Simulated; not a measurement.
**Molecular dynamics of InH5O3 (part 2 of 5)**

The same run, continued: InH5O3; RKS r2SCAN/def2-SVP. It belongs to a series of runs on one base structure; here: dynamics from the highest image of the converged band.

Geometry of the input (Å):
```
In 0.0525  -0.8185  -1.6458
H  -0.4828  -0.7528  0.7526
O  0.1437  1.6278  -0.7597
O  -1.4354  -0.7692  0.3909
H  -0.0866  1.2003  0.0835
O  1.0329  -0.6286  0.3207
H  1.1116  1.6023  -0.6818
H  -1.9857  -0.1606  0.9000
H  1.6498  -1.3006  0.6397
```

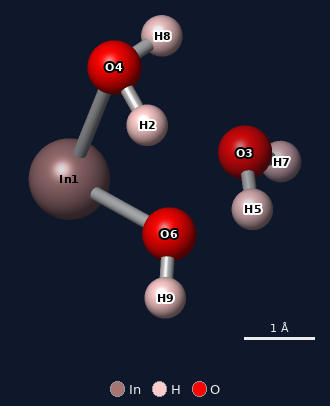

*The geometry at step 159 of the log (ball-and-stick view, seen at a tilt; atoms are numbered from 1 in the order of the input).*

The program's output, continued
```
md step   114: t =    57.00 fs  T =   325.3 K  F+E_penalty+E_count = -11392.15125545 eV  E_kin = 0.294363 eV  conserved = -11391.85689277 eV  (29 SCF iters)
md step   115: t =    57.50 fs  T =   304.2 K  F+E_penalty+E_count = -11392.13162239 eV  E_kin = 0.275279 eV  conserved = -11391.85634382 eV  (28 SCF iters)
md step   116: t =    58.00 fs  T =   284.1 K  F+E_penalty+E_count = -11392.11284433 eV  E_kin = 0.257045 eV  conserved = -11391.85579934 eV  (29 SCF iters)
md step   117: t =    58.50 fs  T =   273.9 K  F+E_penalty+E_count = -11392.10338903 eV  E_kin = 0.247804 eV  conserved = -11391.85558540 eV  (29 SCF iters)
md step   118: t =    59.00 fs  T =   277.1 K  F+E_penalty+E_count = -11392.10656675 eV  E_kin = 0.250731 eV  conserved = -11391.85583625 eV  (29 SCF iters)
md step   119: t =    59.50 fs  T =   289.7 K  F+E_penalty+E_count = -11392.11852505 eV  E_kin = 0.262133 eV  conserved = -11391.85639222 eV  (29 SCF iters)
md step   120: t =    60.00 fs  T =   302.5 K  F+E_penalty+E_count = -11392.13061960 eV  E_kin = 0.273689 eV  conserved = -11391.85693031 eV  (29 SCF iters)
md step   121: t =    60.50 fs  T =   306.3 K  F+E_penalty+E_count = -11392.13430008 eV  E_kin = 0.277114 eV  conserved = -11391.85718601 eV  (28 SCF iters)
md step   122: t =    61.00 fs  T =   296.4 K  F+E_penalty+E_count = -11392.12525323 eV  E_kin = 0.268182 eV  conserved = -11391.85707112 eV  (29 SCF iters)
md step   123: t =    61.50 fs  T =   274.4 K  F+E_penalty+E_count = -11392.10491367 eV  E_kin = 0.248254 eV  conserved = -11391.85665999 eV  (29 SCF iters)
md step   124: t =    62.00 fs  T =   246.8 K  F+E_penalty+E_count = -11392.07940234 eV  E_kin = 0.223274 eV  conserved = -11391.85612807 eV  (29 SCF iters)
md step   125: t =    62.50 fs  T =   222.2 K  F+E_penalty+E_count = -11392.05678774 eV  E_kin = 0.201092 eV  conserved = -11391.85569592 eV  (29 SCF iters)
md step   126: t =    63.00 fs  T =   207.8 K  F+E_penalty+E_count = -11392.04362523 eV  E_kin = 0.188067 eV  conserved = -11391.85555869 eV  (29 SCF iters)
md step   127: t =    63.50 fs  T =   205.7 K  F+E_penalty+E_count = -11392.04194743 eV  E_kin = 0.186154 eV  conserved = -11391.85579304 eV  (28 SCF iters)
md step   128: t =    64.00 fs  T =   212.0 K  F+E_penalty+E_count = -11392.04812453 eV  E_kin = 0.191827 eV  conserved = -11391.85629737 eV  (30 SCF iters)
md step   129: t =    64.50 fs  T =   218.4 K  F+E_penalty+E_count = -11392.05445085 eV  E_kin = 0.197623 eV  conserved = -11391.85682775 eV  (30 SCF iters)
md step   130: t =    65.00 fs  T =   216.4 K  F+E_penalty+E_count = -11392.05289361 eV  E_kin = 0.195778 eV  conserved = -11391.85711575 eV  (30 SCF iters)
md step   131: t =    65.50 fs  T =   201.4 K  F+E_penalty+E_count = -11392.03921785 eV  E_kin = 0.182220 eV  conserved = -11391.85699753 eV  (30 SCF iters)
md step   132: t =    66.00 fs  T =   175.7 K  F+E_penalty+E_count = -11392.01547067 eV  E_kin = 0.158966 eV  conserved = -11391.85650489 eV  (29 SCF iters)
md step   133: t =    66.50 fs  T =   147.6 K  F+E_penalty+E_count = -11391.98940408 eV  E_kin = 0.133522 eV  conserved = -11391.85588167 eV  (29 SCF iters)
md step   134: t =    67.00 fs  T =   127.3 K  F+E_penalty+E_count = -11391.97066971 eV  E_kin = 0.115195 eV  conserved = -11391.85547520 eV  (30 SCF iters)
md step   135: t =    67.50 fs  T =   121.6 K  F+E_penalty+E_count = -11391.96553254 eV  E_kin = 0.110012 eV  conserved = -11391.85552013 eV  (30 SCF iters)
md step   136: t =    68.00 fs  T =   129.7 K  F+E_penalty+E_count = -11391.97333859 eV  E_kin = 0.117365 eV  conserved = -11391.85597319 eV  (29 SCF iters)
md step   137: t =    68.50 fs  T =   144.3 K  F+E_penalty+E_count = -11391.98713938 eV  E_kin = 0.130581 eV  conserved = -11391.85655830 eV  (29 SCF iters)
md step   138: t =    69.00 fs  T =   155.7 K  F+E_penalty+E_count = -11391.99783755 eV  E_kin = 0.140867 eV  conserved = -11391.85697052 eV  (30 SCF iters)
md step   139: t =    69.50 fs  T =   156.8 K  F+E_penalty+E_count = -11391.99888918 eV  E_kin = 0.141846 eV  conserved = -11391.85704310 eV  (29 SCF iters)
md step   140: t =    70.00 fs  T =   146.1 K  F+E_penalty+E_count = -11391.98900732 eV  E_kin = 0.132227 eV  conserved = -11391.85678014 eV  (30 SCF iters)
md step   141: t =    70.50 fs  T =   128.1 K  F+E_penalty+E_count = -11391.97220307 eV  E_kin = 0.115891 eV  conserved = -11391.85631171 eV  (30 SCF iters)
md step   142: t =    71.00 fs  T =   110.4 K  F+E_penalty+E_count = -11391.95575201 eV  E_kin = 0.099911 eV  conserved = -11391.85584108 eV  (30 SCF iters)
md step   143: t =    71.50 fs  T =   101.0 K  F+E_penalty+E_count = -11391.94696122 eV  E_kin = 0.091378 eV  conserved = -11391.85558274 eV  (30 SCF iters)
md step   144: t =    72.00 fs  T =   104.0 K  F+E_penalty+E_count = -11391.94981441 eV  E_kin = 0.094144 eV  conserved = -11391.85567017 eV  (30 SCF iters)
md step   145: t =    72.50 fs  T =   118.1 K  F+E_penalty+E_count = -11391.96293144 eV  E_kin = 0.106855 eV  conserved = -11391.85607670 eV  (30 SCF iters)
md step   146: t =    73.00 fs  T =   136.4 K  F+E_penalty+E_count = -11391.98001903 eV  E_kin = 0.123403 eV  conserved = -11391.85661554 eV  (30 SCF iters)
md step   147: t =    73.50 fs  T =   150.0 K  F+E_penalty+E_count = -11391.99278724 eV  E_kin = 0.135760 eV  conserved = -11391.85702762 eV  (30 SCF iters)
md step   148: t =    74.00 fs  T =   152.4 K  F+E_penalty+E_count = -11391.99497907 eV  E_kin = 0.137877 eV  conserved = -11391.85710225 eV  (30 SCF iters)
md step   149: t =    74.50 fs  T =   142.4 K  F+E_penalty+E_count = -11391.98561842 eV  E_kin = 0.128837 eV  conserved = -11391.85678112 eV  (30 SCF iters)
md step   150: t =    75.00 fs  T =   125.6 K  F+E_penalty+E_count = -11391.96983328 eV  E_kin = 0.113619 eV  conserved = -11391.85621395 eV  (30 SCF iters)
md step   151: t =    75.50 fs  T =   111.4 K  F+E_penalty+E_count = -11391.95646366 eV  E_kin = 0.100754 eV  conserved = -11391.85571002 eV  (30 SCF iters)
md step   152: t =    76.00 fs  T =   108.0 K  F+E_penalty+E_count = -11391.95330583 eV  E_kin = 0.097746 eV  conserved = -11391.85556009 eV  (30 SCF iters)
md step   153: t =    76.50 fs  T =   118.1 K  F+E_penalty+E_count = -11391.96271839 eV  E_kin = 0.106885 eV  conserved = -11391.85583337 eV  (30 SCF iters)
md step   154: t =    77.00 fs  T =   137.3 K  F+E_penalty+E_count = -11391.98055876 eV  E_kin = 0.124222 eV  conserved = -11391.85633694 eV  (30 SCF iters)
md step   155: t =    77.50 fs  T =   157.2 K  F+E_penalty+E_count = -11391.99904374 eV  E_kin = 0.142268 eV  conserved = -11391.85677585 eV  (30 SCF iters)
md step   156: t =    78.00 fs  T =   170.5 K  F+E_penalty+E_count = -11392.01124006 eV  E_kin = 0.154295 eV  conserved = -11391.85694465 eV  (30 SCF iters)
md step   157: t =    78.50 fs  T =   174.1 K  F+E_penalty+E_count = -11392.01432066 eV  E_kin = 0.157519 eV  conserved = -11391.85680193 eV  (30 SCF iters)
md step   158: t =    79.00 fs  T =   170.1 K  F+E_penalty+E_count = -11392.01033850 eV  E_kin = 0.153902 eV  conserved = -11391.85643669 eV  (30 SCF iters)
md step   159: t =    79.50 fs  T =   164.5 K  F+E_penalty+E_count = -11392.00488772 eV  E_kin = 0.148876 eV  conserved = -11391.85601171 eV  (29 SCF iters)
md step   160: t =    80.00 fs  T =   164.5 K  F+E_penalty+E_count = -11392.00452004 eV  E_kin = 0.148806 eV  conserved = -11391.85571373 eV  (30 SCF iters)
md step   161: t =    80.50 fs  T =   174.7 K  F+E_penalty+E_count = -11392.01379097 eV  E_kin = 0.158103 eV  conserved = -11391.85568820 eV  (30 SCF iters)
md step   162: t =    81.00 fs  T =   195.7 K  F+E_penalty+E_count = -11392.03300575 eV  E_kin = 0.177040 eV  conserved = -11391.85596587 eV  (30 SCF iters)
md step   163: t =    81.50 fs  T =   222.5 K  F+E_penalty+E_count = -11392.05778619 eV  E_kin = 0.201354 eV  conserved = -11391.85643186 eV  (29 SCF iters)
md step   164: t =    82.00 fs  T =   247.6 K  F+E_penalty+E_count = -11392.08088885 eV  E_kin = 0.224015 eV  conserved = -11391.85687360 eV  (29 SCF iters)
md step   165: t =    82.50 fs  T =   263.5 K  F+E_penalty+E_count = -11392.09552333 eV  E_kin = 0.238443 eV  conserved = -11391.85708029 eV  (29 SCF iters)
md step   166: t =    83.00 fs  T =   267.1 K  F+E_penalty+E_count = -11392.09862689 eV  E_kin = 0.241685 eV  conserved = -11391.85694239 eV  (29 SCF iters)
md step   167: t =    83.50 fs  T =   260.8 K  F+E_penalty+E_count = -11392.09251665 eV  E_kin = 0.235996 eV  conserved = -11391.85652038 eV  (29 SCF iters)
md step   168: t =    84.00 fs  T =   251.8 K  F+E_penalty+E_count = -11392.08386898 eV  E_kin = 0.227824 eV  conserved = -11391.85604500 eV  (29 SCF iters)
md step   169: t =    84.50 fs  T =   247.9 K  F+E_penalty+E_count = -11392.08011708 eV  E_kin = 0.224313 eV  conserved = -11391.85580440 eV  (30 SCF iters)
md step   170: t =    85.00 fs  T =   253.2 K  F+E_penalty+E_count = -11392.08506685 eV  E_kin = 0.229115 eV  conserved = -11391.85595147 eV  (29 SCF iters)
md step   171: t =    85.50 fs  T =   265.5 K  F+E_penalty+E_count = -11392.09659532 eV  E_kin = 0.240208 eV  conserved = -11391.85638728 eV  (30 SCF iters)
md step   172: t =    86.00 fs  T =   277.7 K  F+E_penalty+E_count = -11392.10811457 eV  E_kin = 0.251275 eV  conserved = -11391.85683938 eV  (30 SCF iters)
md step   173: t =    86.50 fs  T =   282.5 K  F+E_penalty+E_count = -11392.11266536 eV  E_kin = 0.255609 eV  conserved = -11391.85705679 eV  (30 SCF iters)
md step   174: t =    87.00 fs  T =   276.1 K  F+E_penalty+E_count = -11392.10679184 eV  E_kin = 0.249849 eV  conserved = -11391.85694280 eV  (30 SCF iters)
md step   175: t =    87.50 fs  T =   260.3 K  F+E_penalty+E_count = -11392.09213309 eV  E_kin = 0.235569 eV  conserved = -11391.85656396 eV  (30 SCF iters)
md step   176: t =    88.00 fs  T =   241.3 K  F+E_penalty+E_count = -11392.07446200 eV  E_kin = 0.218369 eV  conserved = -11391.85609333 eV  (30 SCF iters)
md step   177: t =    88.50 fs  T =   226.8 K  F+E_penalty+E_count = -11392.06099385 eV  E_kin = 0.205253 eV  conserved = -11391.85574065 eV  (30 SCF iters)
md step   178: t =    89.00 fs  T =   222.6 K  F+E_penalty+E_count = -11392.05710563 eV  E_kin = 0.201433 eV  conserved = -11391.85567311 eV  (30 SCF iters)
md step   179: t =    89.50 fs  T =   229.7 K  F+E_penalty+E_count = -11392.06376020 eV  E_kin = 0.207825 eV  conserved = -11391.85593537 eV  (29 SCF iters)
md step   180: t =    90.00 fs  T =   243.6 K  F+E_penalty+E_count = -11392.07685499 eV  E_kin = 0.220438 eV  conserved = -11391.85641706 eV  (29 SCF iters)
md step   181: t =    90.50 fs  T =   256.5 K  F+E_penalty+E_count = -11392.08896210 eV  E_kin = 0.232063 eV  conserved = -11391.85689916 eV  (29 SCF iters)
md step   182: t =    91.00 fs  T =   260.4 K  F+E_penalty+E_count = -11392.09274080 eV  E_kin = 0.235588 eV  conserved = -11391.85715256 eV  (29 SCF iters)
md step   183: t =    91.50 fs  T =   251.4 K  F+E_penalty+E_count = -11392.08449781 eV  E_kin = 0.227461 eV  conserved = -11391.85703646 eV  (29 SCF iters)
md step   184: t =    92.00 fs  T =   231.8 K  F+E_penalty+E_count = -11392.06631527 eV  E_kin = 0.209741 eV  conserved = -11391.85657418 eV  (29 SCF iters)
md step   185: t =    92.50 fs  T =   209.6 K  F+E_penalty+E_count = -11392.04558292 eV  E_kin = 0.189607 eV  conserved = -11391.85597604 eV  (28 SCF iters)
md step   186: t =    93.00 fs  T =   194.6 K  F+E_penalty+E_count = -11392.03165509 eV  E_kin = 0.176090 eV  conserved = -11391.85556543 eV  (28 SCF iters)
md step   187: t =    93.50 fs  T =   193.7 K  F+E_penalty+E_count = -11392.03087536 eV  E_kin = 0.175280 eV  conserved = -11391.85559554 eV  (29 SCF iters)
md step   188: t =    94.00 fs  T =   206.3 K  F+E_penalty+E_count = -11392.04276417 eV  E_kin = 0.186698 eV  conserved = -11391.85606633 eV  (29 SCF iters)
md step   189: t =    94.50 fs  T =   224.7 K  F+E_penalty+E_count = -11392.06004178 eV  E_kin = 0.203331 eV  conserved = -11391.85671097 eV  (28 SCF iters)
md step   190: t =    95.00 fs  T =   238.1 K  F+E_penalty+E_count = -11392.07264236 eV  E_kin = 0.215460 eV  conserved = -11391.85718244 eV  (28 SCF iters)
md step   191: t =    95.50 fs  T =   238.4 K  F+E_penalty+E_count = -11392.07300633 eV  E_kin = 0.215739 eV  conserved = -11391.85726749 eV  (29 SCF iters)
md step   192: t =    96.00 fs  T =   223.8 K  F+E_penalty+E_count = -11392.05945536 eV  E_kin = 0.202486 eV  conserved = -11391.85696905 eV  (30 SCF iters)
md step   193: t =    96.50 fs  T =   198.8 K  F+E_penalty+E_count = -11392.03629381 eV  E_kin = 0.179839 eV  conserved = -11391.85645508 eV  (29 SCF iters)
md step   194: t =    97.00 fs  T =   171.7 K  F+E_penalty+E_count = -11392.01128885 eV  E_kin = 0.155331 eV  conserved = -11391.85595816 eV  (29 SCF iters)
md step   195: t =    97.50 fs  T =   150.7 K  F+E_penalty+E_count = -11391.99206518 eV  E_kin = 0.136387 eV  conserved = -11391.85567785 eV  (29 SCF iters)
md step   196: t =    98.00 fs  T =   140.7 K  F+E_penalty+E_count = -11391.98297787 eV  E_kin = 0.127272 eV  conserved = -11391.85570582 eV  (29 SCF iters)
md step   197: t =    98.50 fs  T =   141.1 K  F+E_penalty+E_count = -11391.98363921 eV  E_kin = 0.127639 eV  conserved = -11391.85599976 eV  (28 SCF iters)
md step   198: t =    99.00 fs  T =   147.1 K  F+E_penalty+E_count = -11391.98953819 eV  E_kin = 0.133126 eV  conserved = -11391.85641233 eV  (29 SCF iters)
md step   199: t =    99.50 fs  T =   152.0 K  F+E_penalty+E_count = -11391.99432619 eV  E_kin = 0.137571 eV  conserved = -11391.85675559 eV  (29 SCF iters)
these checks for a lower state are left out or cut short: starts, cluster_reference, orbital_swaps, neighbouring_geometries, increment
1035 factors; their error is unknown
mean field -11391.99276338 eV, -418.6480122842 hartree, gradient 2.0e-5 eV, S^2 0.000000; 0 other end points of the search recorded, 0 dependent functions left out
the calculation of the forces begins
reference -11391.99277542 eV, -418.6480127267 hartree; 25, 25 occupied and 68, 68 virtual orbitals, 1035 factors
1035 factors; their error is unknown
mean field evaluation 1600: about -11392.0063 eV, gradient 3.6e-1 eV
mean field -11391.99276338 eV, -418.6480122842 hartree, gradient 2.0e-5 eV, S^2 0.000000; 1 other end points of the search recorded, 0 dependent functions left out
the calculation of the forces begins
reference -11391.99277542 eV, -418.6480127267 hartree; 25, 25 occupied and 68, 68 virtual orbitals, 1035 factors
md step   200: t =   100.00 fs  T =   150.2 K  F+E_penalty+E_count = -11391.99276338 eV  E_kin = 0.135892 eV  conserved = -11391.85687121 eV  (29 SCF iters)
```

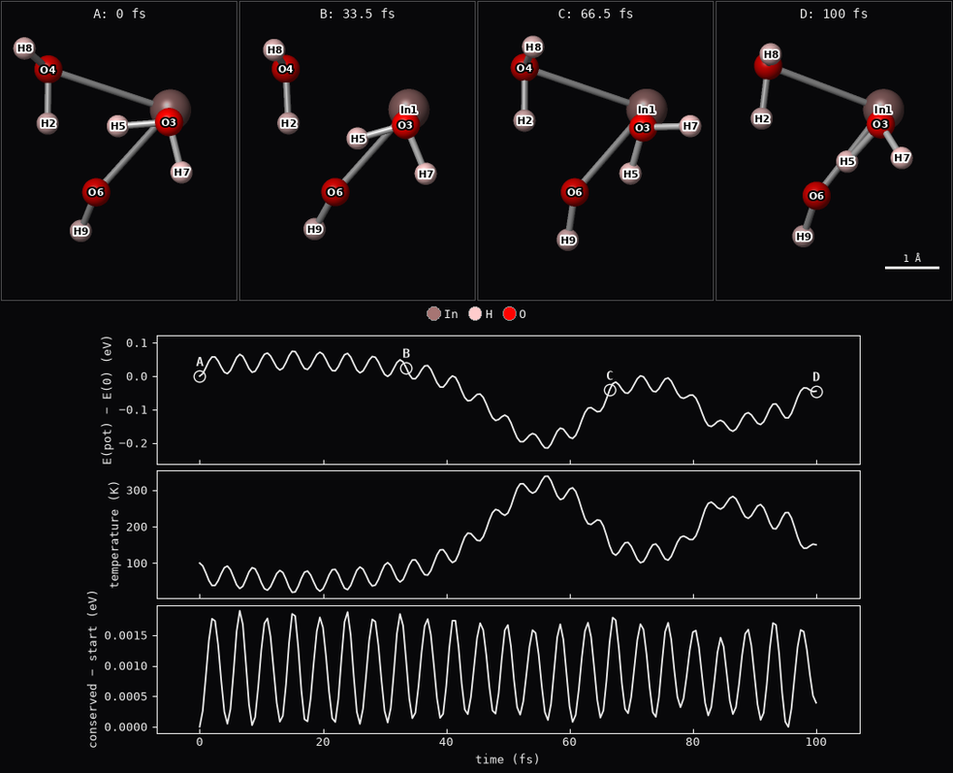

*Frames of the molecular dynamics (ball-and-stick, seen at a tilt) above the curves, on which the letters mark them.*

The trajectory kept here has 201 frames over 100 fs. The temperature starts at 100 K, ranges from 20 to 338 K and averages 216 K over the second half. The potential energy ends 0.045 eV below its first value. The conserved quantity stays within 0.0019 eV. After an unweighted best fit of the last frame on the first, the root-mean-square displacement is 0.39 Å, and H5 has moved furthest (0.74 Å).

```
Total energy: -11391.99277542 eV, -418.6480127267 hartree
Atom 0 at     0.039304    -0.823367    -1.620980 Å, force     0.162098    -0.118032    -0.876799 eV/Å
Atom 1 at    -0.586302    -0.855744     0.695462 Å, force     0.131184     0.087540     0.093612 eV/Å
Atom 2 at     0.155417     1.543513    -0.712762 Å, force     0.970768    -0.047725     1.214095 eV/Å
Atom 3 at    -1.477778    -0.790783     0.254864 Å, force    -0.110499     0.295822     0.355804 eV/Å
Atom 4 at     0.628720     0.926359    -0.045023 Å, force    -0.467061     0.005645    -0.341431 eV/Å
Atom 5 at     1.111269    -0.532269     0.274764 Å, force    -0.600835    -0.058849     0.143296 eV/Å
Atom 6 at     0.847402     2.230521    -0.664865 Å, force    -0.497496     0.170182    -0.678874 eV/Å
Atom 7 at    -1.716770     0.137783     0.434217 Å, force    -0.025886    -0.178650    -0.125573 eV/Å
Atom 8 at     1.773383    -1.146709     0.588010 Å, force     0.437727    -0.155931     0.215870 eV/Å
Dipole moment:     0.284315     0.245599     0.305487 e Å
```

Trajectory as extended XYZ (Å, eV, eV/Å), 83 of the 201 frames kept, from step=0 to step=200
```
9
Properties=species:S:1:pos:R:3:forces:R:3 step=0 time_fs=0.0 energy=-11391.94774 temperature=100.0
In    0.0525   -0.8185   -1.6458    0.0000   0.0005  -0.0001
H    -0.4828   -0.7528    0.7526    0.0002   0.0000   0.0000
O     0.1437    1.6278   -0.7597   -0.0003  -0.0001  -0.0003
O    -1.4354   -0.7692    0.3909   -0.0001   0.0001   0.0000
H    -0.0866    1.2003    0.0835    0.0004  -0.0005   0.0002
O     1.0329   -0.6286    0.3207    0.0001   0.0000   0.0002
H     1.1116    1.6023   -0.6818    0.0000   0.0000  -0.0002
H    -1.9857   -0.1606    0.9000   -0.0001   0.0000  -0.0001
H     1.6498   -1.3006    0.6397   -0.0001   0.0000   0.0002
9
Properties=species:S:1:pos:R:3:forces:R:3 step=2 time_fs=1.0 energy=-11391.92279 temperature=73.3
In    0.0522   -0.8189   -1.6462    0.0156   0.0036   0.0086
H    -0.4856   -0.7461    0.7523    0.1121  -0.0064   0.0706
O     0.1466    1.6279   -0.7581   -0.9774  -0.2048   0.3686
O    -1.4343   -0.7712    0.3913   -0.7074   0.6265   0.4365
H    -0.0938    1.1917    0.0910    0.1920   0.2465  -0.4747
O     1.0322   -0.6253    0.3210    0.4323  -0.4657   0.2082
H     1.0995    1.6130   -0.6801    0.7812  -0.0348   0.0967
H    -1.9994   -0.1430    0.8999    0.5839  -0.6290  -0.4974
H     1.6566   -1.3085    0.6435   -0.4323   0.4640  -0.2171
9
Properties=species:S:1:pos:R:3:forces:R:3 step=5 time_fs=2.5 energy=-11391.89056 temperature=38.7
In    0.0519   -0.8194   -1.6469    0.0340   0.0094   0.0264
H    -0.4876   -0.7361    0.7532    0.1880  -0.0233   0.1099
O     0.1499    1.6279   -0.7553   -1.4714  -0.2994   0.4970
O    -1.4336   -0.7733    0.3924   -1.0763   0.9519   0.6104
H    -0.1009    1.1837    0.0933    0.3404   0.3780  -0.6944
O     1.0318   -0.6209    0.3216    0.6363  -0.6941   0.2963
H     1.0962    1.6284   -0.6755    1.1157  -0.0614   0.1772
H    -2.0090   -0.1286    0.8903    0.8711  -0.9467  -0.7091
H     1.6585   -1.3115    0.6452   -0.6379   0.6856  -0.3137
9
Properties=species:S:1:pos:R:3:forces:R:3 step=7 time_fs=3.5 energy=-11391.92102 temperature=71.3
In    0.0517   -0.8198   -1.6473    0.0410   0.0136   0.0422
H    -0.4868   -0.7296    0.7551    0.1478  -0.0435   0.0743
O     0.1510    1.6277   -0.7530   -0.8740  -0.1526   0.2539
O    -1.4339   -0.7740    0.3935   -0.7664   0.6895   0.4006
H    -0.1017    1.1827    0.0868    0.3070   0.2584  -0.4357
O     1.0320   -0.6185    0.3222    0.4181  -0.4662   0.1781
H     1.1070    1.6379   -0.6704    0.5405  -0.0828   0.1574
H    -2.0054   -0.1299    0.8757    0.6081  -0.6664  -0.4749
H     1.6524   -1.3055    0.6427   -0.4221   0.4500  -0.1960
```

Run time: the r2SCAN/def2-SVP dynamics run behind this (9 atoms in its input) needed 10 min on 2 threads of Arm Neoverse V1, with a peak memory of 0.16 GiB. Command: `dft run input.yaml --threads 2 --pin off --max-ram 3072MiB --backend cpu --events-out ev --progress --plain --runs-dir out`. The host was shared, and the program was a development build.
